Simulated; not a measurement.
System: the Po⁶⁸⁺ ion, configuration [Ne] 3s2 3p4. Theory: scalar-relativistic Kohn-Sham, AM05, spin-unpolarised, spherical densities, finite nucleus (computed with the in-house radial solver).

Wanted: the reduced density gradient s and the kinetic indicator α = (τ − τW)/τunif, the ingredients of GGAs and meta-GGAs.

s starts near 1.21 at the inner end, has maxima between the shells at r = 0.013 bohr (0.75) and 0.083 bohr (0.85), and grows in the tail, to 11.2 at 0.37 bohr (off the top of the plot). α peaks at r = 0.023 bohr (1.4) and 0.10 bohr (2.2), where shells overlap, and is small where one s orbital dominates. In the tail α rises again, to 6.0 at the end, as it does where the highest occupied level has l > 0.

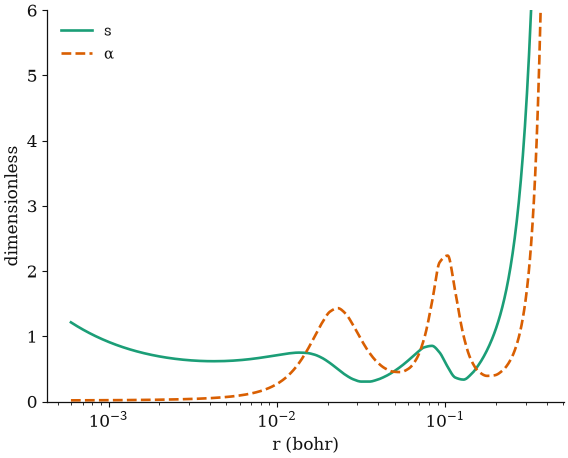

Time and hardware: the run behind this needed 0.06 s of wall time on one thread (processor not recorded).
